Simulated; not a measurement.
**Run report: C₃H₁₁BSSi, molecular dynamics (part 1 of 5)**

The run: molecular dynamics of C₃H₁₁BSSi. Method and program: RKS B3LYP-D4/6-31G*.

It belongs to a series of runs on one base structure; here: dynamics from the highest image of the converged band. Figures and captions count atoms from 1; the log counts them from 0 in places.

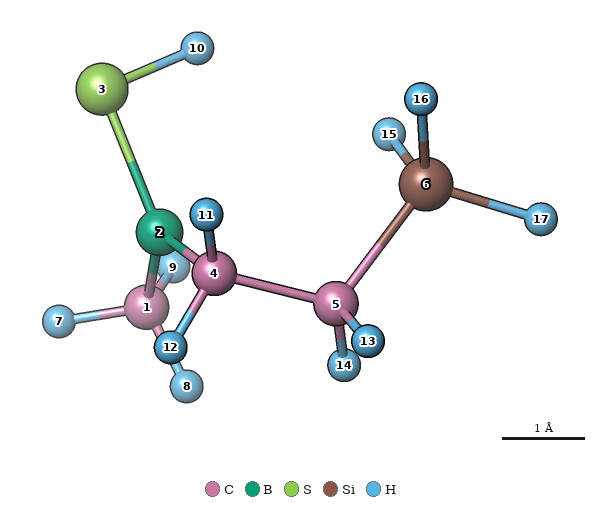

**Figure 1.** The input geometry (ball-and-stick view, seen at a tilt; atoms are numbered from 1 in the order of the input). Bond lengths as drawn: B–C 1.56 to 1.57 Å, B–S 1.90 Å, C–C 1.56 Å, C–H 1.09 to 1.10 Å, C–Si 1.89 Å, H–S 1.35 Å and H–Si 1.49 Å.

**Summary**

| quantity | value |
| --- | --- |
| outcome | finished |
| mean temperature over the second half | 172 K |
| trajectory | 96 steps, 48 fs |
| ensemble | nve |
| temperature in the input | 100.0 K |
| time step | 0.5 fs |
| potential energy (last step) | −22681.5828 eV |
| mean-field energy (last step) | −22680.8994 eV |
| largest force (length of the vector) (last step) | 1.268 eV/Å |
| hardware | 2 threads of Arm Neoverse V1, 24 GiB of memory available, shared host |
| wall time | 9.1 min (CPU time 18 min) |
| peak memory | 0.32 GiB |

**Remarks**

So short a trajectory is not equilibrated.

**Input file**
```yaml
crystal:
  periodic: [false, false, false]
  atoms:
    - { symbol: C, position_ang: [-1.473267, -0.676945, -1.502272] }
    - { symbol: B, position_ang: [-0.826931, -0.97715, -0.109109] }
    - { symbol: S, position_ang: [-1.993662, -1.331371, 1.349569] }
    - { symbol: C, position_ang: [0.733163, -1.040635, 0.09391] }
    - { symbol: C, position_ang: [1.420276, 0.32739, -0.187066] }
    - { symbol: Si, position_ang: [0.942866, 1.695597, 1.031474] }
    - { symbol: H, position_ang: [-2.004316, -1.586049, -1.827244] }
    - { symbol: H, position_ang: [-0.763666, -0.400513, -2.290631] }
    - { symbol: H, position_ang: [-2.253514, 0.091457, -1.432446] }
    - { symbol: H, position_ang: [-2.026446, -0.028218, 1.709235] }
    - { symbol: H, position_ang: [1.008998, -1.398207, 1.091331] }
    - { symbol: H, position_ang: [1.128335, -1.773488, -0.630164] }
    - { symbol: H, position_ang: [2.51125, 0.207728, -0.155418] }
    - { symbol: H, position_ang: [1.183178, 0.671639, -1.20228] }
    - { symbol: H, position_ang: [-0.527056, 1.945001, 0.96871] }
    - { symbol: H, position_ang: [1.27918, 1.304854, 2.427319] }
    - { symbol: H, position_ang: [1.64251, 2.96851, 0.705281] }
basis:
  gaussian: { orbitals: "6-31G*" }
hamiltonian:
  xc: b3lyp
  dispersion: d4
md:
  timestep: 0.5
  n_steps: 96
  ensemble: nve
  temperature: 100.0
  initial_velocities: maxwell_boltzmann
  seed: 2934
```

Command:
```bash
dft run input.yaml --threads 2 --pin off --max-ram 3072MiB --backend cpu --events-out ev --progress --plain --runs-dir out
```

**Log**
```
Engine: dft, aarch64-unknown-linux-gnu
Functional definition: B3LYP
  parameter a0 = 0.2
  parameter ax = 0.72
  parameter ac = 0.81
  exchange = (1 - a0 - ax)*slater_x + ax*b88_x + a0*exact_x
  correlation = (1 - ac)*vwn_rpa_c + ac*lyp_c
1389 factors; integrals over basis functions are off by at most 7.3e-4 eV
mean field evaluation 1: about -22671.8840 eV, gradient 6.0e1 eV
mean field evaluation 2: about -22667.3834 eV, gradient 7.1e1 eV
mean field evaluation 4: about -22680.3874 eV, gradient 2.7e0 eV
mean field evaluation 8: about -22680.4209 eV, gradient 1.3e-1 eV
mean field evaluation 16: about -22680.4209 eV, gradient 4.2e-5 eV
mean field -22680.42094664 eV, -833.4900964476 hartree, gradient 4.2e-5 eV, S^2 0.000000; 0 other end points of the search recorded, 0 dependent functions left out
the calculation of the forces begins
reference -22680.42122683 eV, -833.4901067442 hartree; 32, 32 occupied and 88, 88 virtual orbitals, 1389 factors
md step     0: t =     0.00 fs  T =   100.0 K  F+E_penalty+E_count = -22681.11165018 eV  E_kin = 0.193890 eV  conserved = -22680.91776018 eV  (27 SCF iters)
these checks for a lower state are left out or cut short: starts, cluster_reference, orbital_swaps, neighbouring_geometries, increment
1389 factors; integrals over basis functions are off by at most 7.2e-4 eV
mean field -22680.41620557 eV, -833.4899222165 hartree, gradient 1.4e-5 eV, S^2 0.000000; 0 other end points of the search recorded, 0 dependent functions left out
the calculation of the forces begins
reference -22680.41648563 eV, -833.4899325083 hartree; 32, 32 occupied and 88, 88 virtual orbitals, 1389 factors
md step     1: t =     0.50 fs  T =    97.6 K  F+E_penalty+E_count = -22681.10700295 eV  E_kin = 0.189296 eV  conserved = -22680.91770657 eV  (25 SCF iters, 3 dispersion substeps)
[... from here on the SCF iterations and repeated set-up lines of each step are left out, up to the last step ...]
md step     2: t =     1.00 fs  T =    91.2 K  F+E_penalty+E_count = -22681.09425901 eV  E_kin = 0.176731 eV  conserved = -22680.91752809 eV  (25 SCF iters, 3 dispersion substeps)
md step     3: t =     1.50 fs  T =    82.0 K  F+E_penalty+E_count = -22681.07626303 eV  E_kin = 0.158989 eV  conserved = -22680.91727415 eV  (25 SCF iters, 3 dispersion substeps)
md step     4: t =     2.00 fs  T =    72.2 K  F+E_penalty+E_count = -22681.05700950 eV  E_kin = 0.139982 eV  conserved = -22680.91702797 eV  (24 SCF iters, 3 dispersion substeps)
md step     5: t =     2.50 fs  T =    63.7 K  F+E_penalty+E_count = -22681.04034827 eV  E_kin = 0.123474 eV  conserved = -22680.91687466 eV  (23 SCF iters, 3 dispersion substeps)
md step     6: t =     3.00 fs  T =    57.7 K  F+E_penalty+E_count = -22681.02868370 eV  E_kin = 0.111823 eV  conserved = -22680.91686027 eV  (24 SCF iters, 3 dispersion substeps)
md step     7: t =     3.50 fs  T =    54.3 K  F+E_penalty+E_count = -22681.02226724 eV  E_kin = 0.105297 eV  conserved = -22680.91697048 eV  (24 SCF iters, 3 dispersion substeps)
md step     8: t =     4.00 fs  T =    52.7 K  F+E_penalty+E_count = -22681.01940897 eV  E_kin = 0.102268 eV  conserved = -22680.91714123 eV  (24 SCF iters, 3 dispersion substeps)
md step     9: t =     4.50 fs  T =    51.7 K  F+E_penalty+E_count = -22681.01744966 eV  E_kin = 0.100156 eV  conserved = -22680.91729369 eV  (24 SCF iters, 3 dispersion substeps)
md step    10: t =     5.00 fs  T =    49.8 K  F+E_penalty+E_count = -22681.01397118 eV  E_kin = 0.096601 eV  conserved = -22680.91737032 eV  (24 SCF iters, 3 dispersion substeps)
md step    11: t =     5.50 fs  T =    46.6 K  F+E_penalty+E_count = -22681.00770601 eV  E_kin = 0.090354 eV  conserved = -22680.91735169 eV  (24 SCF iters, 3 dispersion substeps)
md step    12: t =     6.00 fs  T =    42.1 K  F+E_penalty+E_count = -22680.99887021 eV  E_kin = 0.081617 eV  conserved = -22680.91725338 eV  (24 SCF iters, 3 dispersion substeps)
md step    13: t =     6.50 fs  T =    37.0 K  F+E_penalty+E_count = -22680.98894553 eV  E_kin = 0.071833 eV  conserved = -22680.91711256 eV  (24 SCF iters, 3 dispersion substeps)
md step    14: t =     7.00 fs  T =    32.6 K  F+E_penalty+E_count = -22680.98010999 eV  E_kin = 0.063138 eV  conserved = -22680.91697237 eV  (24 SCF iters, 3 dispersion substeps)
md step    15: t =     7.50 fs  T =    29.7 K  F+E_penalty+E_count = -22680.97455190 eV  E_kin = 0.057680 eV  conserved = -22680.91687235 eV  (24 SCF iters, 3 dispersion substeps)
md step    16: t =     8.00 fs  T =    29.4 K  F+E_penalty+E_count = -22680.97384517 eV  E_kin = 0.057006 eV  conserved = -22680.91683903 eV  (24 SCF iters, 3 dispersion substeps)
md step    17: t =     8.50 fs  T =    31.8 K  F+E_penalty+E_count = -22680.97851486 eV  E_kin = 0.061631 eV  conserved = -22680.91688347 eV  (24 SCF iters, 3 dispersion substeps)
md step    18: t =     9.00 fs  T =    36.5 K  F+E_penalty+E_count = -22680.98785708 eV  E_kin = 0.070858 eV  conserved = -22680.91699896 eV  (24 SCF iters, 3 dispersion substeps)
md step    19: t =     9.50 fs  T =    42.7 K  F+E_penalty+E_count = -22681.00004785 eV  E_kin = 0.082886 eV  conserved = -22680.91716140 eV  (24 SCF iters, 3 dispersion substeps)
md step    20: t =    10.00 fs  T =    49.1 K  F+E_penalty+E_count = -22681.01253386 eV  E_kin = 0.095202 eV  conserved = -22680.91733218 eV  (25 SCF iters, 3 dispersion substeps)
md step    21: t =    10.50 fs  T =    54.3 K  F+E_penalty+E_count = -22681.02265233 eV  E_kin = 0.105187 eV  conserved = -22680.91746484 eV  (25 SCF iters, 3 dispersion substeps)
md step    22: t =    11.00 fs  T =    57.2 K  F+E_penalty+E_count = -22681.02836307 eV  E_kin = 0.110846 eV  conserved = -22680.91751723 eV  (28 SCF iters, 3 dispersion substeps)
md step    23: t =    11.50 fs  T =    57.5 K  F+E_penalty+E_count = -22681.02889861 eV  E_kin = 0.111431 eV  conserved = -22680.91746732 eV  (25 SCF iters, 3 dispersion substeps)
md step    24: t =    12.00 fs  T =    55.6 K  F+E_penalty+E_count = -22681.02508575 eV  E_kin = 0.107758 eV  conserved = -22680.91732784 eV  (25 SCF iters, 3 dispersion substeps)
md step    25: t =    12.50 fs  T =    52.6 K  F+E_penalty+E_count = -22681.01912488 eV  E_kin = 0.101975 eV  conserved = -22680.91715004 eV  (25 SCF iters, 3 dispersion substeps)
md step    26: t =    13.00 fs  T =    49.9 K  F+E_penalty+E_count = -22681.01379150 eV  E_kin = 0.096786 eV  conserved = -22680.91700518 eV  (24 SCF iters, 3 dispersion substeps)
md step    27: t =    13.50 fs  T =    48.7 K  F+E_penalty+E_count = -22681.01133090 eV  E_kin = 0.094377 eV  conserved = -22680.91695395 eV  (25 SCF iters, 3 dispersion substeps)
md step    28: t =    14.00 fs  T =    49.3 K  F+E_penalty+E_count = -22681.01253969 eV  E_kin = 0.095527 eV  conserved = -22680.91701311 eV  (25 SCF iters, 3 dispersion substeps)
md step    29: t =    14.50 fs  T =    51.2 K  F+E_penalty+E_count = -22681.01650771 eV  E_kin = 0.099359 eV  conserved = -22680.91714835 eV  (24 SCF iters, 3 dispersion substeps)
md step    30: t =    15.00 fs  T =    53.6 K  F+E_penalty+E_count = -22681.02113536 eV  E_kin = 0.103841 eV  conserved = -22680.91729455 eV  (25 SCF iters, 3 dispersion substeps)
md step    31: t =    15.50 fs  T =    55.0 K  F+E_penalty+E_count = -22681.02412405 eV  E_kin = 0.106734 eV  conserved = -22680.91738982 eV  (25 SCF iters, 3 dispersion substeps)
md step    32: t =    16.00 fs  T =    54.9 K  F+E_penalty+E_count = -22681.02393519 eV  E_kin = 0.106534 eV  conserved = -22680.91740081 eV  (25 SCF iters, 3 dispersion substeps)
md step    33: t =    16.50 fs  T =    53.1 K  F+E_penalty+E_count = -22681.02033099 eV  E_kin = 0.103003 eV  conserved = -22680.91732846 eV  (24 SCF iters, 3 dispersion substeps)
md step    34: t =    17.00 fs  T =    50.1 K  F+E_penalty+E_count = -22681.01438644 eV  E_kin = 0.097187 eV  conserved = -22680.91719934 eV  (25 SCF iters, 3 dispersion substeps)
md step    35: t =    17.50 fs  T =    47.0 K  F+E_penalty+E_count = -22681.00808788 eV  E_kin = 0.091035 eV  conserved = -22680.91705286 eV  (24 SCF iters, 3 dispersion substeps)
md step    36: t =    18.00 fs  T =    44.8 K  F+E_penalty+E_count = -22681.00372069 eV  E_kin = 0.086792 eV  conserved = -22680.91692849 eV  (25 SCF iters, 3 dispersion substeps)
md step    37: t =    18.50 fs  T =    44.6 K  F+E_penalty+E_count = -22681.00323848 eV  E_kin = 0.086380 eV  conserved = -22680.91685834 eV  (25 SCF iters, 3 dispersion substeps)
md step    38: t =    19.00 fs  T =    46.9 K  F+E_penalty+E_count = -22681.00774682 eV  E_kin = 0.090885 eV  conserved = -22680.91686133 eV  (24 SCF iters, 3 dispersion substeps)
md step    39: t =    19.50 fs  T =    51.7 K  F+E_penalty+E_count = -22681.01719318 eV  E_kin = 0.100252 eV  conserved = -22680.91694156 eV  (25 SCF iters, 3 dispersion substeps)
md step    40: t =    20.00 fs  T =    58.4 K  F+E_penalty+E_count = -22681.03031121 eV  E_kin = 0.113226 eV  conserved = -22680.91708485 eV  (25 SCF iters, 3 dispersion substeps)
md step    41: t =    20.50 fs  T =    65.8 K  F+E_penalty+E_count = -22681.04484929 eV  E_kin = 0.127589 eV  conserved = -22680.91726049 eV  (25 SCF iters, 3 dispersion substeps)
md step    42: t =    21.00 fs  T =    72.5 K  F+E_penalty+E_count = -22681.05806362 eV  E_kin = 0.140638 eV  conserved = -22680.91742545 eV  (25 SCF iters, 3 dispersion substeps)
md step    43: t =    21.50 fs  T =    77.3 K  F+E_penalty+E_count = -22681.06740400 eV  E_kin = 0.149871 eV  conserved = -22680.91753291 eV  (25 SCF iters, 3 dispersion substeps)
md step    44: t =    22.00 fs  T =    79.3 K  F+E_penalty+E_count = -22681.07124478 eV  E_kin = 0.153699 eV  conserved = -22680.91754619 eV  (25 SCF iters, 3 dispersion substeps)
md step    45: t =    22.50 fs  T =    78.4 K  F+E_penalty+E_count = -22681.06943828 eV  E_kin = 0.151982 eV  conserved = -22680.91745617 eV  (28 SCF iters, 3 dispersion substeps)
md step    46: t =    23.00 fs  T =    75.4 K  F+E_penalty+E_count = -22681.06343747 eV  E_kin = 0.146146 eV  conserved = -22680.91729107 eV  (25 SCF iters, 3 dispersion substeps)
md step    47: t =    23.50 fs  T =    71.5 K  F+E_penalty+E_count = -22681.05583700 eV  E_kin = 0.138724 eV  conserved = -22680.91711264 eV  (25 SCF iters, 3 dispersion substeps)
md step    48: t =    24.00 fs  T =    68.3 K  F+E_penalty+E_count = -22681.04941593 eV  E_kin = 0.132425 eV  conserved = -22680.91699117 eV  (24 SCF iters, 3 dispersion substeps)
md step    49: t =    24.50 fs  T =    66.6 K  F+E_penalty+E_count = -22681.04606515 eV  E_kin = 0.129095 eV  conserved = -22680.91697053 eV  (24 SCF iters, 3 dispersion substeps)
md step    50: t =    25.00 fs  T =    66.6 K  F+E_penalty+E_count = -22681.04611804 eV  E_kin = 0.129072 eV  conserved = -22680.91704633 eV  (25 SCF iters, 3 dispersion substeps)
md step    51: t =    25.50 fs  T =    67.7 K  F+E_penalty+E_count = -22681.04841475 eV  E_kin = 0.131245 eV  conserved = -22680.91716996 eV  (25 SCF iters, 3 dispersion substeps)
md step    52: t =    26.00 fs  T =    69.0 K  F+E_penalty+E_count = -22681.05102820 eV  E_kin = 0.133749 eV  conserved = -22680.91727891 eV  (24 SCF iters, 3 dispersion substeps)
md step    53: t =    26.50 fs  T =    69.6 K  F+E_penalty+E_count = -22681.05222646 eV  E_kin = 0.134900 eV  conserved = -22680.91732598 eV  (24 SCF iters, 3 dispersion substeps)
md step    54: t =    27.00 fs  T =    69.1 K  F+E_penalty+E_count = -22681.05121259 eV  E_kin = 0.133917 eV  conserved = -22680.91729603 eV  (25 SCF iters, 3 dispersion substeps)
md step    55: t =    27.50 fs  T =    67.7 K  F+E_penalty+E_count = -22681.04838604 eV  E_kin = 0.131182 eV  conserved = -22680.91720354 eV  (25 SCF iters, 3 dispersion substeps)
md step    56: t =    28.00 fs  T =    66.0 K  F+E_penalty+E_count = -22681.04514118 eV  E_kin = 0.128061 eV  conserved = -22680.91708051 eV  (24 SCF iters, 3 dispersion substeps)
md step    57: t =    28.50 fs  T =    65.2 K  F+E_penalty+E_count = -22681.04337806 eV  E_kin = 0.126414 eV  conserved = -22680.91696375 eV  (24 SCF iters, 3 dispersion substeps)
md step    58: t =    29.00 fs  T =    66.0 K  F+E_penalty+E_count = -22681.04492613 eV  E_kin = 0.128042 eV  conserved = -22680.91688456 eV  (25 SCF iters, 3 dispersion substeps)
md step    59: t =    29.50 fs  T =    69.2 K  F+E_penalty+E_count = -22681.05103947 eV  E_kin = 0.134175 eV  conserved = -22680.91686407 eV  (24 SCF iters, 3 dispersion substeps)
md step    60: t =    30.00 fs  T =    74.9 K  F+E_penalty+E_count = -22681.06205508 eV  E_kin = 0.145145 eV  conserved = -22680.91691013 eV  (23 SCF iters, 3 dispersion substeps)
md step    61: t =    30.50 fs  T =    82.6 K  F+E_penalty+E_count = -22681.07726553 eV  E_kin = 0.160249 eV  conserved = -22680.91701605 eV  (25 SCF iters, 3 dispersion substeps)
md step    62: t =    31.00 fs  T =    91.7 K  F+E_penalty+E_count = -22681.09502773 eV  E_kin = 0.177867 eV  conserved = -22680.91716082 eV  (24 SCF iters, 3 dispersion substeps)
md step    63: t =    31.50 fs  T =   101.0 K  F+E_penalty+E_count = -22681.11310481 eV  E_kin = 0.195795 eV  conserved = -22680.91731030 eV  (25 SCF iters, 3 dispersion substeps)
md step    64: t =    32.00 fs  T =   109.2 K  F+E_penalty+E_count = -22681.12920795 eV  E_kin = 0.211784 eV  conserved = -22680.91742435 eV  (25 SCF iters, 3 dispersion substeps)
md step    65: t =    32.50 fs  T =   115.6 K  F+E_penalty+E_count = -22681.14163907 eV  E_kin = 0.224175 eV  conserved = -22680.91746408 eV  (25 SCF iters, 3 dispersion substeps)
md step    66: t =    33.00 fs  T =   119.9 K  F+E_penalty+E_count = -22681.14987865 eV  E_kin = 0.232470 eV  conserved = -22680.91740893 eV  (25 SCF iters, 3 dispersion substeps)
md step    67: t =    33.50 fs  T =   122.6 K  F+E_penalty+E_count = -22681.15488397 eV  E_kin = 0.237614 eV  conserved = -22680.91726999 eV  (25 SCF iters, 3 dispersion substeps)
md step    68: t =    34.00 fs  T =   124.7 K  F+E_penalty+E_count = -22681.15889227 eV  E_kin = 0.241798 eV  conserved = -22680.91709443 eV  (28 SCF iters, 3 dispersion substeps)
md step    69: t =    34.50 fs  T =   127.8 K  F+E_penalty+E_count = -22681.16467427 eV  E_kin = 0.247723 eV  conserved = -22680.91695157 eV  (25 SCF iters, 3 dispersion substeps)
md step    70: t =    35.00 fs  T =   132.8 K  F+E_penalty+E_count = -22681.17446320 eV  E_kin = 0.257561 eV  conserved = -22680.91690234 eV  (23 SCF iters, 3 dispersion substeps)
md step    71: t =    35.50 fs  T =   140.3 K  F+E_penalty+E_count = -22681.18902762 eV  E_kin = 0.272061 eV  conserved = -22680.91696709 eV  (24 SCF iters, 3 dispersion substeps)
md step    72: t =    36.00 fs  T =   149.7 K  F+E_penalty+E_count = -22681.20736025 eV  E_kin = 0.290245 eV  conserved = -22680.91711562 eV  (25 SCF iters, 3 dispersion substeps)
md step    73: t =    36.50 fs  T =   159.8 K  F+E_penalty+E_count = -22681.22713854 eV  E_kin = 0.309855 eV  conserved = -22680.91728311 eV  (24 SCF iters, 3 dispersion substeps)
md step    74: t =    37.00 fs  T =   169.3 K  F+E_penalty+E_count = -22681.24570660 eV  E_kin = 0.328302 eV  conserved = -22680.91740459 eV  (30 SCF iters, 3 dispersion substeps)
md step    75: t =    37.50 fs  T =   177.2 K  F+E_penalty+E_count = -22681.26108928 eV  E_kin = 0.343650 eV  conserved = -22680.91743962 eV  (30 SCF iters, 3 dispersion substeps)
md step    76: t =    38.00 fs  T =   183.2 K  F+E_penalty+E_count = -22681.27264043 eV  E_kin = 0.355259 eV  conserved = -22680.91738167 eV  (30 SCF iters, 3 dispersion substeps)
md step    77: t =    38.50 fs  T =   187.7 K  F+E_penalty+E_count = -22681.28116927 eV  E_kin = 0.363916 eV  conserved = -22680.91725284 eV  (29 SCF iters, 3 dispersion substeps)
md step    78: t =    39.00 fs  T =   191.6 K  F+E_penalty+E_count = -22681.28861746 eV  E_kin = 0.371525 eV  conserved = -22680.91709243 eV  (30 SCF iters, 3 dispersion substeps)
md step    79: t =    39.50 fs  T =   196.3 K  F+E_penalty+E_count = -22681.29746158 eV  E_kin = 0.380519 eV  conserved = -22680.91694262 eV  (30 SCF iters, 3 dispersion substeps)
md step    80: t =    40.00 fs  T =   202.8 K  F+E_penalty+E_count = -22681.31003602 eV  E_kin = 0.393193 eV  conserved = -22680.91684317 eV  (30 SCF iters, 3 dispersion substeps)
md step    81: t =    40.50 fs  T =   212.0 K  F+E_penalty+E_count = -22681.32791480 eV  E_kin = 0.411093 eV  conserved = -22680.91682132 eV  (30 SCF iters, 3 dispersion substeps)
md step    82: t =    41.00 fs  T =   224.1 K  F+E_penalty+E_count = -22681.35148019 eV  E_kin = 0.434592 eV  conserved = -22680.91688776 eV  (29 SCF iters, 3 dispersion substeps)
md step    83: t =    41.50 fs  T =   238.7 K  F+E_penalty+E_count = -22681.37975748 eV  E_kin = 0.462724 eV  conserved = -22680.91703326 eV  (30 SCF iters, 3 dispersion substeps)
md step    84: t =    42.00 fs  T =   254.4 K  F+E_penalty+E_count = -22681.41056596 eV  E_kin = 0.493336 eV  conserved = -22680.91722957 eV  (30 SCF iters, 3 dispersion substeps)
md step    85: t =    42.50 fs  T =   270.0 K  F+E_penalty+E_count = -22681.44097919 eV  E_kin = 0.523547 eV  conserved = -22680.91743191 eV  (30 SCF iters, 3 dispersion substeps)
md step    86: t =    43.00 fs  T =   283.9 K  F+E_penalty+E_count = -22681.46802982 eV  E_kin = 0.550441 eV  conserved = -22680.91758915 eV  (30 SCF iters, 3 dispersion substeps)
md step    87: t =    43.50 fs  T =   294.9 K  F+E_penalty+E_count = -22681.48950514 eV  E_kin = 0.571848 eV  conserved = -22680.91765726 eV  (29 SCF iters, 3 dispersion substeps)
md step    88: t =    44.00 fs  T =   302.7 K  F+E_penalty+E_count = -22681.50461036 eV  E_kin = 0.586993 eV  conserved = -22680.91761728 eV  (28 SCF iters, 3 dispersion substeps)
md step    89: t =    44.50 fs  T =   307.8 K  F+E_penalty+E_count = -22681.51423697 eV  E_kin = 0.596750 eV  conserved = -22680.91748697 eV  (30 SCF iters, 3 dispersion substeps)
md step    90: t =    45.00 fs  T =   311.2 K  F+E_penalty+E_count = -22681.52065731 eV  E_kin = 0.603337 eV  conserved = -22680.91732046 eV  (30 SCF iters, 3 dispersion substeps)
md step    91: t =    45.50 fs  T =   314.3 K  F+E_penalty+E_count = -22681.52667405 eV  E_kin = 0.609487 eV  conserved = -22680.91718745 eV  (30 SCF iters, 3 dispersion substeps)
md step    92: t =    46.00 fs  T =   318.4 K  F+E_penalty+E_count = -22681.53454282 eV  E_kin = 0.617401 eV  conserved = -22680.91714135 eV  (30 SCF iters, 3 dispersion substeps)
md step    93: t =    46.50 fs  T =   323.9 K  F+E_penalty+E_count = -22681.54515286 eV  E_kin = 0.627960 eV  conserved = -22680.91719260 eV  (29 SCF iters, 3 dispersion substeps)
md step    94: t =    47.00 fs  T =   330.4 K  F+E_penalty+E_count = -22681.55785110 eV  E_kin = 0.640543 eV  conserved = -22680.91730820 eV  (30 SCF iters, 3 dispersion substeps)
```
